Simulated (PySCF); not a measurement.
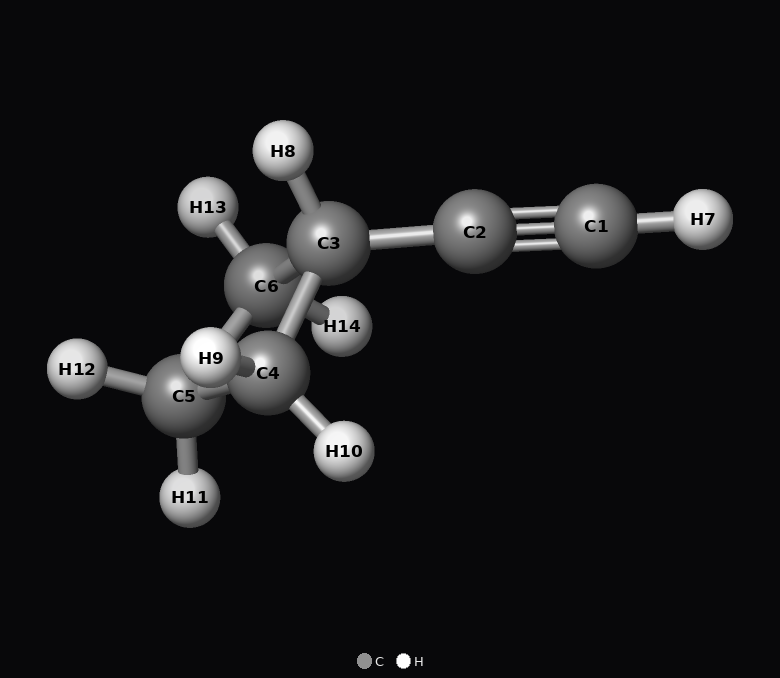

Computed geometry: GFN2-xTB optimisation. No frequency run is at hand to confirm it as a minimum. Level of theory: delta-SCF UKS SCAN, pcX-2 on the ionised atom, pcseg-1 elsewhere, spin-free X2C (PySCF 2.14.0).

Give the core-electron binding energies (to vacuum) of C1 1s, C2 1s, C3 1s, C4 1s, C5 1s.

| atom | level | binding energy (eV) |
| --- | --- | --- |
| C1 | 1s | 289.8 |
| C2 | 1s | 290.4 |
| C3 | 1s | 291.2 |
| C4 | 1s | 290.4 |
| C5 | 1s | 290.5 |

The PySCF run behind this (14 atoms in its input) needed 50 s of wall time on one thread (processor not recorded).
